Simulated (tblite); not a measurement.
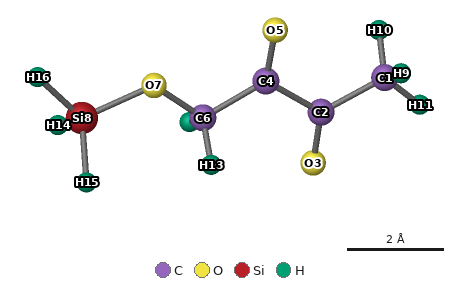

This is the input geometry for a relaxation of C₄H₈O₃Si. Style: ball-and-stick. Shown at a tilt.

Method: tblite 0.8.0, GFN2-xTB geometry optimisation, gas phase.

```xyz
16

C     3.1332    0.5994    0.2800
C     1.8482    0.1429   -0.3747
O     1.8010   -0.3393   -1.4892
C     0.5830    0.2858    0.4452
O     0.6545    0.7519    1.5875
C    -0.6878   -0.2037   -0.2393
O    -1.8206   -0.0340    0.5920
Si   -3.2967   -0.5035    0.0160
H     3.3167    0.0215    1.1907
H     3.0519    1.6669    0.5169
H     3.9564    0.4462   -0.4104
H    -0.8067    0.3808   -1.1542
H    -0.5516   -1.2638   -0.4664
H    -3.5854    0.2537   -1.2293
H    -3.2496   -1.9439   -0.3152
H    -4.3540   -0.2519    1.0390
```

> Where does the relaxation end?

After 49 geometry steps the energy has fallen by 0.229 eV. The largest move after the best rigid fit is that of H16, 0.47 Å. By element the largest moves are H 0.47 Å, O 0.20 Å, C 0.11 Å, Si 0.03 Å. Near-neighbour distances that change, for instance: Si8–H16 1.493 → 1.451 Å, C6–O7 1.415 → 1.381 Å, C4–O5 1.236 → 1.202 Å, C2–C4 1.514 → 1.544 Å. Among the angles between lasting bonds that change: C6–O7–Si8 118.4° → 129.7°, O7–Si8–H16 110.2° → 99.1°, H12–C6–H13 111.0° → 106.6°. The run took 0.55 s on 1 thread of Arm Neoverse N1, with other jobs on the host.

The structure at the end:

```xyz
16

C     3.0897    0.6150    0.3274
C     1.8790    0.1282   -0.3989
O     1.8760   -0.3320   -1.5130
C     0.5706    0.2602    0.4110
O     0.5600    0.7181    1.5220
C    -0.6421   -0.2393   -0.3386
O    -1.7944   -0.1091    0.4113
Si   -3.3245   -0.4997    0.0354
H     3.1965    0.0565    1.2557
H     2.9439    1.6587    0.5997
H     3.9793    0.5027   -0.2856
H    -0.7074    0.3248   -1.2801
H    -0.4558   -1.2877   -0.6132
H    -3.7696    0.2356   -1.1530
H    -3.4351   -1.9323   -0.2580
H    -3.9735   -0.0907    1.2666
```

After the run, drawn alike:

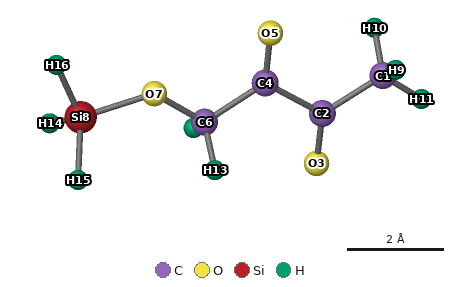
